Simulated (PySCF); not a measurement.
# C₅H₈Si: core binding energies at several levels of theory

How much do the core binding energies of C₅H₈Si (`C#C[C@H]1CC[SiH2]1`) depend on the level of theory, and what does each level cost?

Programs: PySCF 2.14.0, with density-fitted response routines of our own. Each step states its level of theory. These are calculated values for one molecule in the gas phase, unless marked as measured. Atoms count from 0, in the outputs and in this text.

### 1 The molecule as given

14 atoms, charge 0, multiplicity 1; geometry from: PBE0-D3(BJ)/def2-SVP.

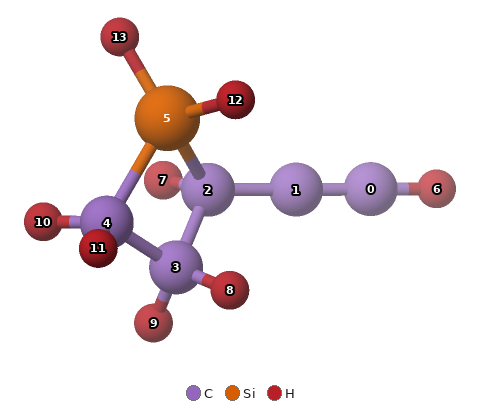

As it starts; carbon purple, silicon orange, hydrogen red, atoms numbered.

### 2 Core holes by ΔSCF: SCAN, X2C

What the job is given:

```
{"job": {"kind": "xps"}, "charge": 0, "multiplicity": 1}
C      2.987176    -0.601908    -0.307614
C      1.826061    -0.276922    -0.441570
C      0.444150     0.110328    -0.573663
C     -0.663309    -0.924762    -0.203474
C     -1.796469     0.020922     0.266431
Si    -0.444345     1.292014     0.645367
H      4.015008    -0.889997    -0.193508
H      0.252270     0.497835    -1.590890
H     -0.307133    -1.540738     0.637606
H     -0.925409    -1.613817    -1.023040
H     -2.422971     0.351095    -0.577703
H     -2.452683    -0.366159     1.057373
H      0.098948     1.199610     2.032833
H     -0.618546     2.727507     0.264054
```

Method: delta-SCF UKS SCAN, pcX-2 on the ionised atom, pcseg-1 elsewhere, spin-free X2C.

The run is started by

```sh
OMP_NUM_THREADS=1 python probes_run.py task.json out
```

The driver reads the jobs from task.json and runs them one after another.

Log:

```text
ground state, core basis on atom 0 (C), 159 functions
  cycle   1  E = -485.14638345  |g| = 5.43e-01
  cycle   2  E = -485.08019121  |g| = 7.06e-01
  cycle   3  E = -485.22583244  |g| = 1.15e-01
  cycle   4  E = -485.22766148  |g| = 8.77e-02
  cycle   5  E = -485.22954296  |g| = 2.31e-02
  cycle   6  E = -485.22968217  |g| = 6.02e-03
  cycle   7  E = -485.22969379  |g| = 1.11e-03
  cycle   8  E = -485.22969199  |g| = 3.96e-04
  E(ground) = -485.27127488 Eh
hole in C 1s of atom 0
  cycle   1  E = -473.99984609  |g| = 1.50e+00
  cycle   2  E = -471.26924061  |g| = 2.41e+00
  cycle   3  E = -474.25678907  |g| = 7.25e-01
  cycle   4  E = -474.45865698  |g| = 5.11e-01
  cycle   5  E = -474.54896034  |g| = 2.69e-01
  cycle   6  E = -474.58141813  |g| = 6.24e-02
  cycle   7  E = -474.58382800  |g| = 1.74e-02
  cycle   8  E = -474.58414890  |g| = 9.59e-03
  cycle   9  E = -474.58430998  |g| = 6.11e-03
  cycle  10  E = -474.58440375  |g| = 3.59e-03
  cycle  11  E = -474.58442436  |g| = 1.86e-03
  cycle  12  E = -474.58442800  |g| = 4.77e-04
  E(ion) = -474.62517602 Eh   <S^2> = 0.8262   hole on atom = 1.000   binding energy = 289.695 eV
ground state, core basis on atom 1 (C), 159 functions
  cycle   1  E = -485.22962012  |g| = 6.46e-02
  cycle   2  E = -485.22785848  |g| = 8.82e-02
  cycle   3  E = -485.22927074  |g| = 4.90e-02
  cycle   4  E = -485.22988077  |g| = 9.84e-03
  cycle   5  E = -485.22990848  |g| = 6.84e-04
  cycle   6  E = -485.22990768  |g| = 2.53e-04
  E(ground) = -485.27168895 Eh
hole in C 1s of atom 1
  cycle   1  E = -473.98559156  |g| = 1.51e+00
  cycle   2  E = -471.77659282  |g| = 2.32e+00
  cycle   3  E = -474.29564874  |g| = 6.28e-01
  cycle   4  E = -474.40180753  |g| = 5.51e-01
  cycle   5  E = -474.51867164  |g| = 2.71e-01
  cycle   6  E = -474.55352502  |g| = 8.33e-02
  cycle   7  E = -474.55766152  |g| = 1.90e-02
  cycle   8  E = -474.55814602  |g| = 1.10e-02
  cycle   9  E = -474.55846445  |g| = 7.32e-03
  cycle  10  E = -474.55868036  |g| = 4.09e-03
  cycle  11  E = -474.55872294  |g| = 2.88e-03
  cycle  12  E = -474.55873627  |g| = 1.41e-03
  cycle  13  E = -474.55874021  |g| = 7.66e-04
  cycle  14  E = -474.55874133  |g| = 4.51e-04
  E(ion) = -474.59939901 Eh   <S^2> = 0.8724   hole on atom = 1.000   binding energy = 290.408 eV
ground state, core basis on atom 2 (C), 159 functions
  cycle   1  E = -485.22758493  |g| = 6.01e-02
  cycle   2  E = -485.22706834  |g| = 4.95e-02
  cycle   3  E = -485.22680836  |g| = 5.80e-02
  cycle   4  E = -485.22769960  |g| = 9.97e-03
  cycle   5  E = -485.22772439  |g| = 9.96e-04
  cycle   6  E = -485.22772492  |g| = 2.13e-04
  E(ground) = -485.26871020 Eh
hole in C 1s of atom 2
  cycle   1  E = -473.95970036  |g| = 1.52e+00
  cycle   2  E = -472.80930207  |g| = 2.09e+00
  cycle   3  E = -474.30079559  |g| = 6.84e-01
  cycle   4  E = -474.38030150  |g| = 5.42e-01
  cycle   5  E = -474.54113860  |g| = 8.51e-02
  cycle   6  E = -474.54404512  |g| = 2.50e-02
  cycle   7  E = -474.54440661  |g| = 7.40e-03
  cycle   8  E = -474.54445421  |g| = 3.99e-03
  cycle   9  E = -474.54447464  |g| = 2.62e-03
  cycle  10  E = -474.54449371  |g| = 1.65e-03
  cycle  11  E = -474.54450622  |g| = 1.07e-03
  cycle  12  E = -474.54451243  |g| = 7.23e-04
  cycle  13  E = -474.54451502  |g| = 4.21e-04
  E(ion) = -474.58486434 Eh   <S^2> = 0.7749   hole on atom = 1.000   binding energy = 290.722 eV
ground state, core basis on atom 3 (C), 159 functions
  cycle   1  E = -485.22692911  |g| = 5.76e-02
  cycle   2  E = -485.22689768  |g| = 1.93e-02
  cycle   3  E = -485.22686984  |g| = 2.16e-02
  cycle   4  E = -485.22697798  |g| = 7.32e-03
  cycle   5  E = -485.22699014  |g| = 7.32e-04
  cycle   6  E = -485.22699163  |g| = 1.52e-04
  E(ground) = -485.26792293 Eh
hole in C 1s of atom 3
  cycle   1  E = -473.96243994  |g| = 1.51e+00
  cycle   2  E = -472.69533012  |g| = 2.15e+00
  cycle   3  E = -474.38426515  |g| = 5.49e-01
  cycle   4  E = -474.35070957  |g| = 5.76e-01
  cycle   5  E = -474.53211037  |g| = 1.36e-01
  cycle   6  E = -474.54099964  |g| = 3.83e-02
  cycle   7  E = -474.54169895  |g| = 8.92e-03
  cycle   8  E = -474.54174470  |g| = 4.60e-03
  cycle   9  E = -474.54176038  |g| = 1.89e-03
  cycle  10  E = -474.54176577  |g| = 1.03e-03
  cycle  11  E = -474.54176927  |g| = 6.55e-04
  cycle  12  E = -474.54177053  |g| = 4.68e-04
  E(ion) = -474.58194941 Eh   <S^2> = 0.7734   hole on atom = 1.000   binding energy = 290.780 eV
ground state, core basis on atom 4 (C), 159 functions
  cycle   1  E = -485.22693730  |g| = 5.85e-02
  cycle   2  E = -485.22685989  |g| = 2.60e-02
  cycle   3  E = -485.22686689  |g| = 2.53e-02
  cycle   4  E = -485.22700952  |g| = 9.18e-03
  cycle   5  E = -485.22703259  |g| = 7.26e-04
  cycle   6  E = -485.22703327  |g| = 2.05e-04
  E(ground) = -485.26814350 Eh
hole in C 1s of atom 4
  cycle   1  E = -473.98426515  |g| = 1.51e+00
  cycle   2  E = -472.61578210  |g| = 2.17e+00
  cycle   3  E = -474.46155893  |g| = 4.22e-01
  cycle   4  E = -474.49039158  |g| = 3.46e-01
  cycle   5  E = -474.54205255  |g| = 2.11e-01
  cycle   6  E = -474.56472919  |g| = 4.85e-02
  cycle   7  E = -474.56585197  |g| = 1.03e-02
  cycle   8  E = -474.56590519  |g| = 5.42e-03
  cycle   9  E = -474.56592350  |g| = 1.72e-03
  cycle  10  E = -474.56592742  |g| = 7.85e-04
  cycle  11  E = -474.56592764  |g| = 4.31e-04
  E(ion) = -474.60567227 Eh   <S^2> = 0.7698   hole on atom = 1.000   binding energy = 290.141 eV
ground state, core basis on atom 5 (Si), 170 functions
  cycle   1  E = -485.32122118  |g| = 2.86e-01
  cycle   2  E = -485.32124948  |g| = 3.70e-02
  cycle   3  E = -485.32107803  |g| = 3.76e-02
  cycle   4  E = -485.32129738  |g| = 2.03e-02
  cycle   5  E = -485.32140164  |g| = 5.05e-03
  cycle   6  E = -485.32140796  |g| = 4.77e-04
  E(ground) = -485.32089170 Eh
hole in Si 1s of atom 5
  cycle   1  E = -416.39193030  |g| = 4.35e+00
  cycle   2  E = -415.17982601  |g| = 2.58e+00
  cycle   3  E = -411.09999093  |g| = 2.67e+00
  cycle   4  E = -417.30696432  |g| = 5.15e-01
  cycle   5  E = -417.34223676  |g| = 4.45e-01
  cycle   6  E = -417.45904724  |g| = 8.03e-02
  cycle   7  E = -417.46130308  |g| = 5.59e-02
  cycle   8  E = -417.46250079  |g| = 3.03e-02
  cycle   9  E = -417.46298249  |g| = 5.85e-03
  cycle  10  E = -417.46299850  |g| = 2.08e-03
  cycle  11  E = -417.46300056  |g| = 6.40e-04
  cycle  12  E = -417.46300145  |g| = 3.14e-04
  E(ion) = -417.47030962 Eh   <S^2> = 0.7530   hole on atom = 1.000   binding energy = 1846.308 eV
hole in Si 2p of atom 5
  cycle   1  E = -481.05128171  |g| = 1.24e+00
  cycle   2  E = -480.17846448  |g| = 1.52e+00
  cycle   3  E = -481.16185399  |g| = 5.81e-01
  cycle   4  E = -481.33767658  |g| = 3.00e-01
  cycle   5  E = -481.35530333  |g| = 2.35e-01
  cycle   6  E = -481.38546107  |g| = 2.62e-02
  cycle   7  E = -481.38582207  |g| = 9.49e-03
  cycle   8  E = -481.38587242  |g| = 3.91e-03
  cycle   9  E = -481.38588316  |g| = 1.55e-03
  cycle  10  E = -481.38588609  |g| = 8.13e-04
  cycle  11  E = -481.38588615  |g| = 5.69e-04
  cycle  12  E = -481.38588692  |g| = 4.21e-04
  E(ion) = -481.39691584 Eh   <S^2> = 0.7543   hole on atom = 1.002   binding energy = 106.777 eV
  2p3/2 = 106.558 eV   2p1/2 = 107.181 eV
```

Wall time 1.7 min (1 thread of Arm Neoverse N1, shared host); peak memory 0.62 GiB.

The holes in one table. −ε is the ground-state orbital energy:

```
       hole  stands for                                       environment  ΔSCF (eV; 2p as the shell's mean)  −ε (eV)   ⟨S²⟩
  C1s on C0          C0                            terminal alkyne carbon                             289.70    273.2  0.826
  C1s on C1          C1                                     alkyne carbon                  290.41 (doubtful)    273.6  0.872
  C1s on C2          C2                   propargylic sp3 CH bonded to Si                             290.72    274.3  0.775
  C1s on C3          C3                                 sp3 CH2 in a ring                             290.78    274.2  0.773
  C1s on C4          C4                              sp3 CH2 bonded to Si                             290.14    273.6  0.770
Si1s on Si5         Si5  silicon bonded to 2 C, 2 H, in a 4-membered ring                            1846.31   1793.5  0.753
Si2p on Si5         Si5  silicon bonded to 2 C, 2 H, in a 4-membered ring                             106.77     96.3  0.754
```

Doubtful: the ion did not converge, its hole moved, or its ⟨S²⟩ is well above 0.75.

With the spin-orbit splitting: Si5 2p3/2 106.56, 2p1/2 107.18 eV. The table gives each 2p level as the mean over the whole 2p shell (two parts 2p3/2, one part 2p1/2), which differs a little from the single hole in the log.

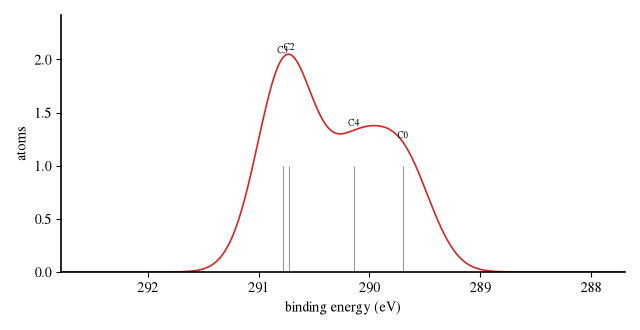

The C1s photoelectron lines, weighted by the number of atoms. Only 4 of the 5 C atoms are covered by sound results. Lines are broadened to a width of 0.60 eV (Gaussian).

### 3 X-ray photoelectron lines: B3LYP, X2C

Settings changed since step 2:

```diff
@@ -1,2 +1,2 @@
-{"job": {"kind": "xps"}, "charge": 0, "multiplicity": 1}
+{"job": {"kind": "xps", "xc": "B3LYP"}, "charge": 0, "multiplicity": 1}
 C      2.987176    -0.601908    -0.307614
```

Method: delta-SCF UKS B3LYP, pcX-2 on the ionised atom, pcseg-1 elsewhere, spin-free X2C.

Log:

```text
ground state, core basis on atom 0 (C), 159 functions
  cycle   1  E = -485.31305067  |g| = 4.52e-01
  cycle   2  E = -485.29356381  |g| = 5.15e-01
  cycle   3  E = -485.36833308  |g| = 5.95e-02
  cycle   4  E = -485.36889567  |g| = 3.93e-02
  cycle   5  E = -485.36923402  |g| = 1.55e-02
  cycle   6  E = -485.36929158  |g| = 3.89e-03
  cycle   7  E = -485.36929683  |g| = 3.91e-04
  E(ground) = -485.36909430 Eh
hole in C 1s of atom 0
  cycle   1  E = -474.14161954  |g| = 1.51e+00
  cycle   2  E = -472.76175696  |g| = 2.11e+00
  cycle   3  E = -474.58096484  |g| = 4.86e-01
  cycle   4  E = -474.66934373  |g| = 2.89e-01
  cycle   5  E = -474.71328174  |g| = 7.25e-02
  cycle   6  E = -474.71564943  |g| = 1.77e-02
  cycle   7  E = -474.71581269  |g| = 9.82e-03
  cycle   8  E = -474.71587989  |g| = 3.85e-03
  cycle   9  E = -474.71590255  |g| = 1.86e-03
  cycle  10  E = -474.71591299  |g| = 1.19e-03
  cycle  11  E = -474.71591475  |g| = 2.02e-04
  E(ion) = -474.71574343 Eh   <S^2> = 0.7775   hole on atom = 1.000   binding energy = 289.892 eV
ground state, core basis on atom 1 (C), 159 functions
  cycle   1  E = -485.36945631  |g| = 4.59e-02
  cycle   2  E = -485.36904117  |g| = 4.62e-02
  cycle   3  E = -485.36930587  |g| = 3.26e-02
  cycle   4  E = -485.36956667  |g| = 4.86e-03
  cycle   5  E = -485.36957326  |g| = 4.04e-04
  E(ground) = -485.36935066 Eh
hole in C 1s of atom 1
  cycle   1  E = -474.12884764  |g| = 1.52e+00
  cycle   2  E = -473.17935150  |g| = 1.99e+00
  cycle   3  E = -474.47620213  |g| = 6.91e-01
  cycle   4  E = -474.63046790  |g| = 3.27e-01
  cycle   5  E = -474.68573503  |g| = 8.71e-02
  cycle   6  E = -474.68998669  |g| = 2.02e-02
  cycle   7  E = -474.69026020  |g| = 6.81e-03
  cycle   8  E = -474.69033290  |g| = 3.83e-03
  cycle   9  E = -474.69037655  |g| = 2.50e-03
  cycle  10  E = -474.69039610  |g| = 9.01e-04
  cycle  11  E = -474.69039726  |g| = 2.46e-04
  E(ion) = -474.69019828 Eh   <S^2> = 0.7857   hole on atom = 1.000   binding energy = 290.595 eV
ground state, core basis on atom 2 (C), 159 functions
  cycle   1  E = -485.36653654  |g| = 4.32e-02
  cycle   2  E = -485.36649760  |g| = 2.11e-02
  cycle   3  E = -485.36654505  |g| = 1.59e-02
  cycle   4  E = -485.36660417  |g| = 3.18e-03
  cycle   5  E = -485.36660669  |g| = 5.11e-04
  cycle   6  E = -485.36660640  |g| = 1.04e-04
  E(ground) = -485.36629670 Eh
hole in C 1s of atom 2
  cycle   1  E = -474.10684134  |g| = 1.53e+00
  cycle   2  E = -473.22755665  |g| = 1.97e+00
  cycle   3  E = -474.54243638  |g| = 5.34e-01
  cycle   4  E = -474.57977627  |g| = 4.47e-01
  cycle   5  E = -474.68166370  |g| = 5.26e-02
  cycle   6  E = -474.68284026  |g| = 1.46e-02
  cycle   7  E = -474.68296358  |g| = 2.46e-03
  cycle   8  E = -474.68296706  |g| = 1.49e-03
  cycle   9  E = -474.68296944  |g| = 5.51e-04
  cycle  10  E = -474.68296947  |g| = 2.03e-04
  E(ion) = -474.68274462 Eh   <S^2> = 0.7605   hole on atom = 1.000   binding energy = 290.714 eV
ground state, core basis on atom 3 (C), 159 functions
  cycle   1  E = -485.36611596  |g| = 4.46e-02
  cycle   2  E = -485.36605328  |g| = 2.52e-02
  cycle   3  E = -485.36613024  |g| = 1.76e-02
  cycle   4  E = -485.36619505  |g| = 6.54e-03
  cycle   5  E = -485.36620683  |g| = 5.56e-04
  cycle   6  E = -485.36620732  |g| = 1.47e-04
  E(ground) = -485.36599278 Eh
hole in C 1s of atom 3
  cycle   1  E = -474.10731140  |g| = 1.52e+00
  cycle   2  E = -473.20695226  |g| = 1.99e+00
  cycle   3  E = -474.59725376  |g| = 4.05e-01
  cycle   4  E = -474.59323060  |g| = 3.97e-01
  cycle   5  E = -474.67456128  |g| = 7.75e-02
  cycle   6  E = -474.67739526  |g| = 1.97e-02
  cycle   7  E = -474.67759107  |g| = 3.46e-03
  cycle   8  E = -474.67759766  |g| = 1.68e-03
  cycle   9  E = -474.67760087  |g| = 6.21e-04
  cycle  10  E = -474.67760085  |g| = 1.90e-04
  E(ion) = -474.67740379 Eh   <S^2> = 0.7616   hole on atom = 1.000   binding energy = 290.851 eV
ground state, core basis on atom 4 (C), 159 functions
  cycle   1  E = -485.36627060  |g| = 4.23e-02
  cycle   2  E = -485.36624913  |g| = 1.69e-02
  cycle   3  E = -485.36626116  |g| = 1.51e-02
  cycle   4  E = -485.36631636  |g| = 8.84e-04
  cycle   5  E = -485.36631607  |g| = 4.77e-04
  E(ground) = -485.36610044 Eh
hole in C 1s of atom 4
  cycle   1  E = -474.12909767  |g| = 1.52e+00
  cycle   2  E = -473.45766075  |g| = 1.84e+00
  cycle   3  E = -474.66553029  |g| = 2.84e-01
  cycle   4  E = -474.69110737  |g| = 1.43e-01
  cycle   5  E = -474.69931621  |g| = 7.91e-02
  cycle   6  E = -474.70236696  |g| = 1.55e-02
  cycle   7  E = -474.70250071  |g| = 2.56e-03
  cycle   8  E = -474.70250479  |g| = 1.44e-03
  cycle   9  E = -474.70250703  |g| = 4.87e-04
  E(ion) = -474.70229752 Eh   <S^2> = 0.7605   hole on atom = 1.000   binding energy = 290.177 eV
ground state, core basis on atom 5 (Si), 170 functions
  cycle   1  E = -485.43331776  |g| = 1.64e-01
  cycle   2  E = -485.43339040  |g| = 3.71e-02
  cycle   3  E = -485.43337988  |g| = 2.75e-02
  cycle   4  E = -485.43347976  |g| = 1.56e-02
  cycle   5  E = -485.43353921  |g| = 2.37e-03
  cycle   6  E = -485.43354157  |g| = 3.49e-04
  E(ground) = -485.43340511 Eh
hole in Si 1s of atom 5
  cycle   1  E = -416.54291755  |g| = 4.39e+00
  cycle   2  E = -416.46292367  |g| = 2.20e+00
  cycle   3  E = -417.03236989  |g| = 9.83e-01
  cycle   4  E = -417.49751867  |g| = 4.84e-01
  cycle   5  E = -417.57311381  |g| = 3.34e-01
  cycle   6  E = -417.63159493  |g| = 2.85e-02
  cycle   7  E = -417.63199728  |g| = 9.90e-03
  cycle   8  E = -417.63205307  |g| = 2.17e-03
  cycle   9  E = -417.63205488  |g| = 5.77e-04
  cycle  10  E = -417.63205576  |g| = 2.59e-04
  E(ion) = -417.63186468 Eh   <S^2> = 0.7521   hole on atom = 1.000   binding energy = 1844.974 eV
hole in Si 2p of atom 5
  cycle   1  E = -481.17137599  |g| = 1.23e+00
  cycle   2  E = -480.95440596  |g| = 1.17e+00
  cycle   3  E = -481.43521089  |g| = 3.50e-01
  cycle   4  E = -481.48716252  |g| = 2.12e-01
  cycle   5  E = -481.50571304  |g| = 9.06e-02
  cycle   6  E = -481.51009707  |g| = 1.21e-02
  cycle   7  E = -481.51018155  |g| = 3.04e-03
  cycle   8  E = -481.51018615  |g| = 1.25e-03
  cycle   9  E = -481.51018760  |g| = 4.07e-04
  E(ion) = -481.50998642 Eh   <S^2> = 0.7538   hole on atom = 1.002   binding energy = 106.762 eV
  2p3/2 = 106.542 eV   2p1/2 = 107.160 eV
```

Run time: 2 min. Hardware: 1 thread of Arm Neoverse N1, shared host; peak memory 0.73 GiB.

Binding energies by hole, beside the orbital energy of the ground state; the difference holds orbital relaxation and, for a density functional, its self-interaction error:

```
       hole  stands for                                       environment  ΔSCF (eV; 2p as the shell's mean)  −ε (eV)   ⟨S²⟩
  C1s on C0          C0                            terminal alkyne carbon                             289.89    276.6  0.777
  C1s on C1          C1                                     alkyne carbon                             290.59    277.0  0.786
  C1s on C2          C2                   propargylic sp3 CH bonded to Si                             290.71    277.5  0.761
  C1s on C3          C3                                 sp3 CH2 in a ring                             290.85    277.5  0.762
  C1s on C4          C4                              sp3 CH2 bonded to Si                             290.18    276.9  0.760
Si1s on Si5         Si5  silicon bonded to 2 C, 2 H, in a 4-membered ring                            1844.97   1803.0  0.752
Si2p on Si5         Si5  silicon bonded to 2 C, 2 H, in a 4-membered ring                             106.75     98.9  0.754
```

With the spin-orbit splitting: Si5 2p3/2 106.54, 2p1/2 107.16 eV. The table gives each 2p level as the mean over the whole 2p shell (two parts 2p3/2, one part 2p1/2), which differs a little from the single hole in the log.

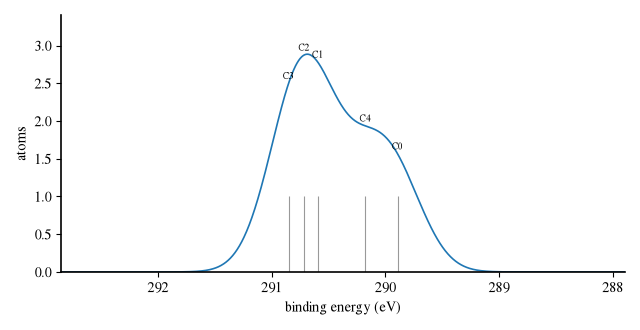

The C1s photoelectron lines, weighted by the number of atoms. Lines are broadened to a width of 0.60 eV (Gaussian).

[end of part 1 of 4]
